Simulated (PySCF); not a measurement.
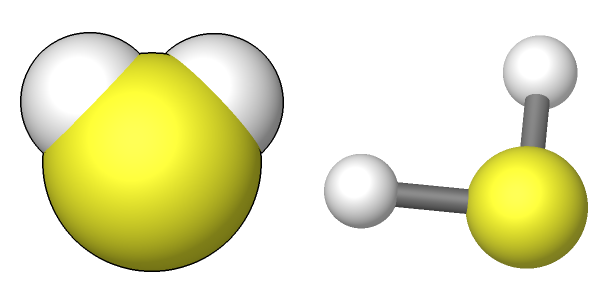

Source: calculation with PySCF.

The same structure drawn twice, from different directions. Colours: sulfur yellow, hydrogen white.

What does the picture show?

Formula H₂S. The point group is C2v. Coordination: 1 S bent.

Cost: the PBE0-D4/def2-TZVP relaxation behind this (3 atoms in its input) took 2 s (wall time) on 4 threads of Arm Neoverse V2. The host was shared with other jobs.
